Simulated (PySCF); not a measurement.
## Electronic structure of C₃H₂F₃N₃Si (SMILES N#C[Si](N)(C#N)C(F)(F)F) in real space

```yaml
atoms:
  - { symbol: N, position_ang: [2.2980, -0.1762, -2.2079] }
  - { symbol: C, position_ang: [1.5270, -0.0095, -1.3794] }
  - { symbol: Si, position_ang: [0.3164, 0.2544, 0.0231] }
  - { symbol: N, position_ang: [0.7271, -0.2958, 1.5775] }
  - { symbol: C, position_ang: [-0.1220, 2.0664, 0.0125] }
  - { symbol: N, position_ang: [-0.3636, 3.1838, 0.0089] }
  - { symbol: C, position_ang: [-1.2702, -0.7657, -0.4398] }
  - { symbol: F, position_ang: [-1.6921, -0.5654, -1.6980] }
  - { symbol: F, position_ang: [-1.0496, -2.0925, -0.3169] }
  - { symbol: F, position_ang: [-2.3129, -0.4900, 0.3645] }
  - { symbol: H, position_ang: [0.4625, -1.2089, 1.9137] }
  - { symbol: H, position_ang: [1.4806, 0.0985, 2.1157] }
```

Geometry: GFN2-xTB.

Method: PBE0/def2-SVPD, SCF density, gas phase (PySCF).

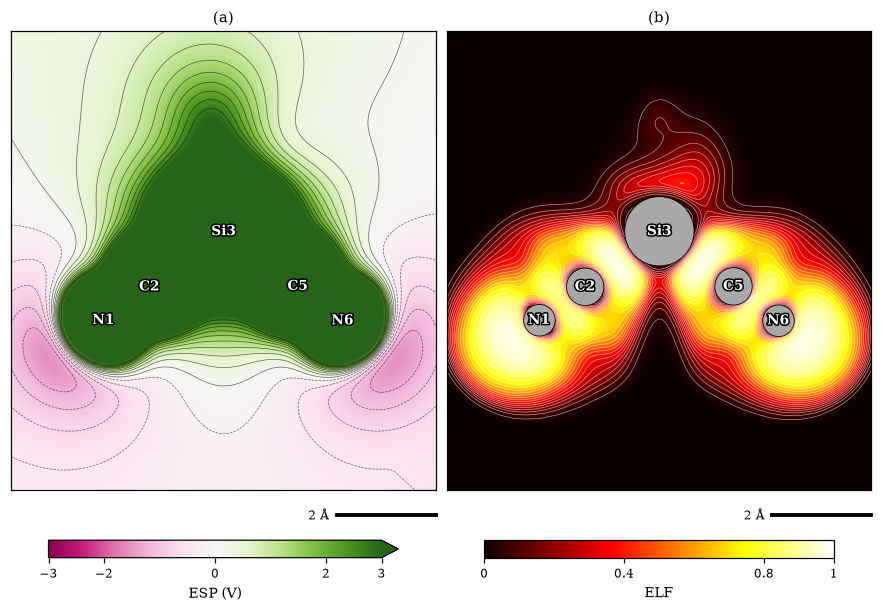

Figure 1. (a) electrostatic potential; (b) electron localisation function on the plane of atoms C2, Si3 and C5. Grey discs cover the atomic cores in the ELF map.

### Read the bonding off the picture.

The plane passes through N, C and Si nuclei.
C–N (1.14 Å): the ELF peaks at about 0.90 between the atoms (a multiple bond).
C–Si (1.86 Å): the ELF peaks at about 1 between the atoms: a covalent bond.
The ELF also peaks beside N6 and N1, away from the bonds: lone-pair regions.
In this plane, outside the dense part of the molecule, the potential is most negative (−1.6 V) near N1.

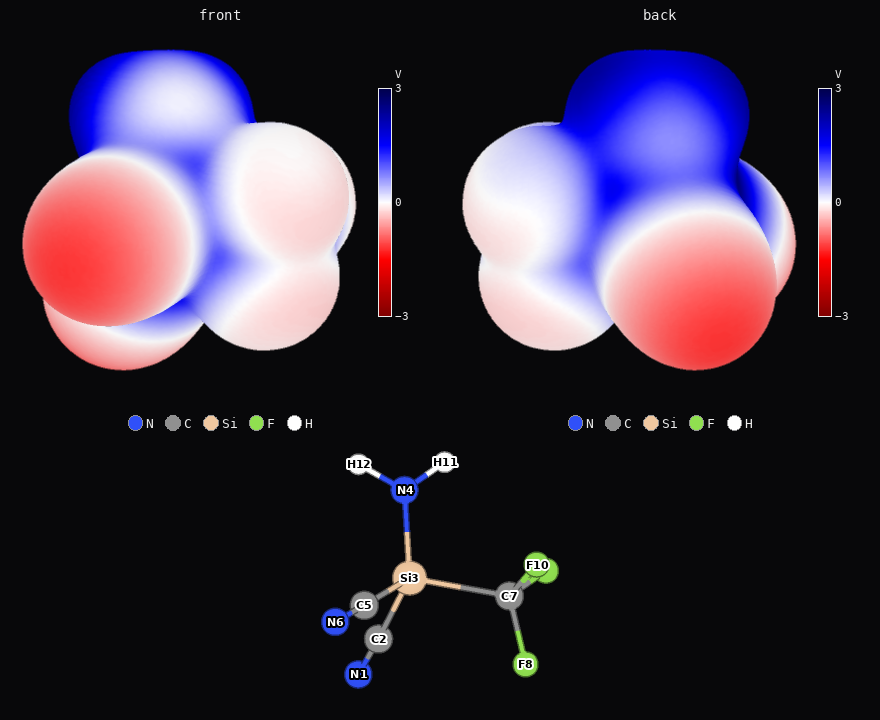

Figure 2. The molecular electrostatic potential painted on the density surface at 0.001 e/bohr³, seen from the front and from behind; the colour scale runs from red (negative) to blue (positive). The bare structure is drawn below in the same view.

### Describe the electrostatic potential map.

The most negative region (about −1.2 V) lies over N1 and N6, the most positive (about +2.4 V) over Si3 and H12.

The TDDFT PBE0/def2-SVPD run behind this (12 atoms in its input) took 1.8 min on one thread of Arm Neoverse N1, with a peak memory of 0.92 GiB. The host was shared, so the time is rough.
